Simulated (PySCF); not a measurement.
**C5H13NSi: density, localisation and related maps**

```yaml
atoms:
  - { symbol: C, position_ang: [-2.6299, 0.4555, -0.8843] }
  - { symbol: C, position_ang: [-1.6488, -0.2972, -0.0044] }
  - { symbol: C, position_ang: [-0.5693, -1.1278, -0.7235] }
  - { symbol: C, position_ang: [0.5031, -0.5006, 0.1886] }
  - { symbol: N, position_ang: [1.6922, -0.0244, -0.4499] }
  - { symbol: Si, position_ang: [3.1590, 0.3032, 0.3829] }
  - { symbol: C, position_ang: [-0.5409, 0.5351, 0.6671] }
  - { symbol: H, position_ang: [-2.0995, 1.0574, -1.6195] }
  - { symbol: H, position_ang: [-3.2779, -0.2408, -1.4127] }
  - { symbol: H, position_ang: [-3.2508, 1.1165, -0.2828] }
  - { symbol: H, position_ang: [-2.1948, -0.8976, 0.7261] }
  - { symbol: H, position_ang: [-0.4414, -0.8304, -1.7633] }
  - { symbol: H, position_ang: [-0.6708, -2.2095, -0.6765] }
  - { symbol: H, position_ang: [0.8043, -1.1722, 0.9941] }
  - { symbol: H, position_ang: [1.4739, 0.5414, -1.2574] }
  - { symbol: H, position_ang: [4.0976, 0.6634, -0.6769] }
  - { symbol: H, position_ang: [3.5164, -0.9348, 1.0761] }
  - { symbol: H, position_ang: [3.0928, 1.3897, 1.3748] }
  - { symbol: H, position_ang: [-0.6203, 0.6811, 1.7421] }
  - { symbol: H, position_ang: [-0.4000, 1.5025, 0.1868] }
```

Geometry: GFN2-xTB.

Computed with PBE0/pcSseg-1, SCF density, gas phase, non-relativistic (PySCF 2.14.0).

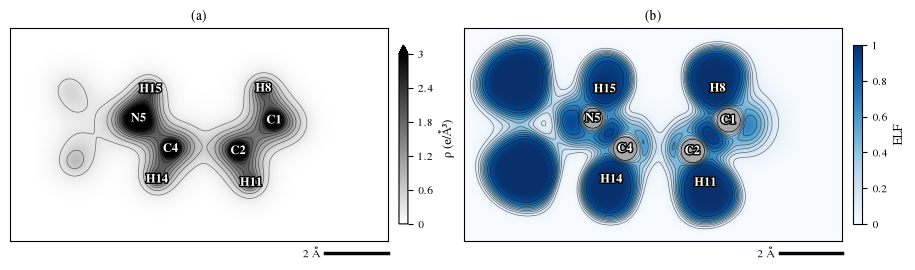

Figure 1. (a) electron density; (b) ELF on the plane of atoms N5, C4 and H14. Grey discs cover the atomic cores in the ELF map.

> Describe what can be read from this map.

Atoms in the plane: C, N and H.
C–N (1.43 Å): ρ at the midpoint is about 2 e/Å³; the ELF peaks at about 0.90 between the atoms; localised, covalent bonding.
C–C (1.52 Å): ρ at the midpoint is about 1.7 e/Å³; the ELF peaks at about 0.95 between the atoms, as expected for a shared electron pair.
N–H (1.01 Å): the density is about 2.8 e/Å³ at the midpoint; the ELF climbs to about 1 towards the hydrogen, as it does in any bond to H (an ordinary covalent bond to hydrogen).
C–H (1.09 Å): ρ is about 2 e/Å³ halfway; the ELF climbs to about 1 towards the hydrogen; a covalent bond by its length.

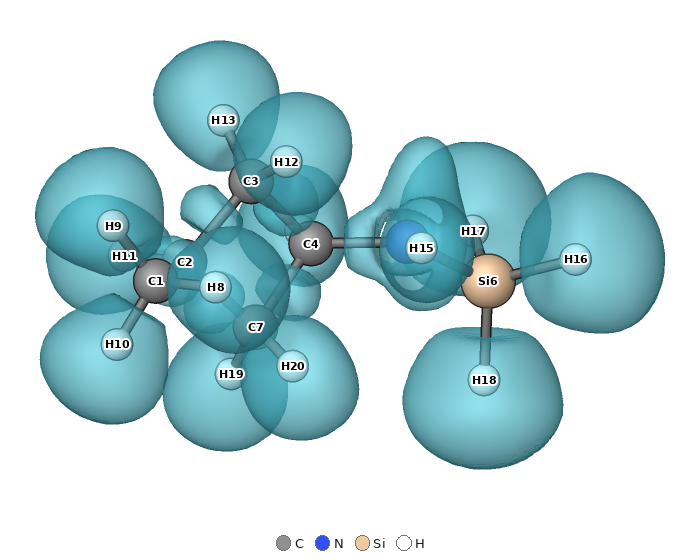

Figure 2. Isosurface of the electron localisation function at 0.75 (cyan), seen at a tilt. Only the valence region is drawn (cores and ρ < 0.01 e/Å³ removed).

> Describe the localisation domains.

At this value the surface marks out five regions between bonded C–C atoms (shared pairs), twelve regions around hydrogen nuclei and one joined region spread over several atoms (H, N), in which their bonds and any lone pairs are merged.

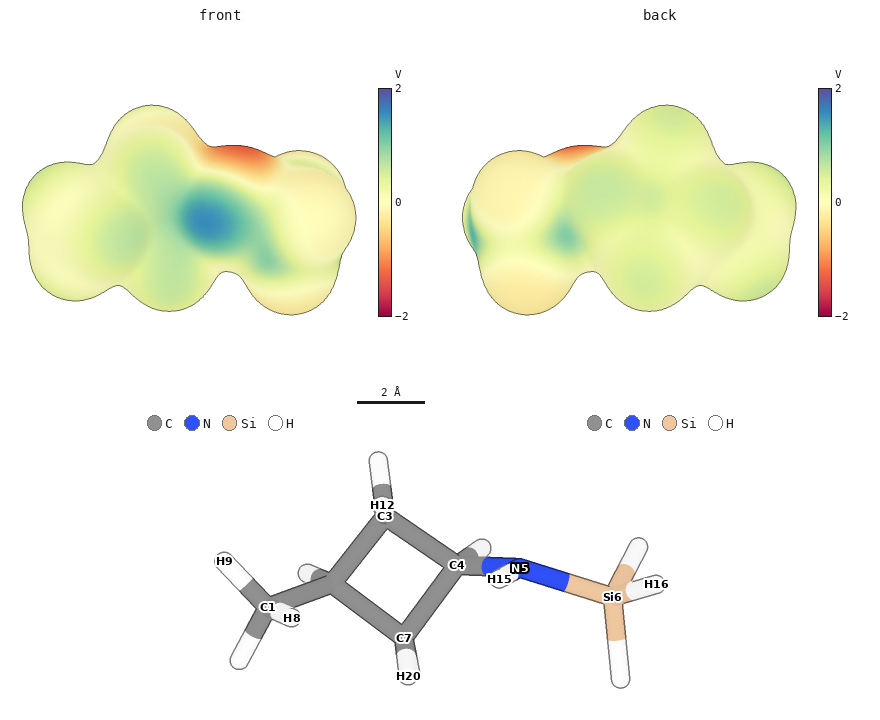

Figure 3. The electrostatic potential painted on the density surface at 0.002 e/bohr³, seen from the front and from behind; the colour scale runs from red (negative) to blue (positive). The bare structure is drawn below in the same view.

> Which sites attract a positive test charge, and which a negative one?

A positive charge is drawn to the negative regions and a negative charge to the positive ones. The most negative region (about −1.2 V, or −28 kcal/mol for a unit charge) lies over N5, the most positive (about +1.5 V, or +35 kcal/mol for a unit charge) over H15. N5 is a likely acceptor of a hydrogen bond.

> What dipole moment does the calculation give?

Its dipole moment is 1.03 D.

Run time: the PBE0/pcSseg-1 NMR shielding run behind this (20 atoms in its input) took 66 s of wall time on one thread of Arm Neoverse N1, with a peak memory of 0.85 GiB. The host was shared with other jobs, which can slow a run.
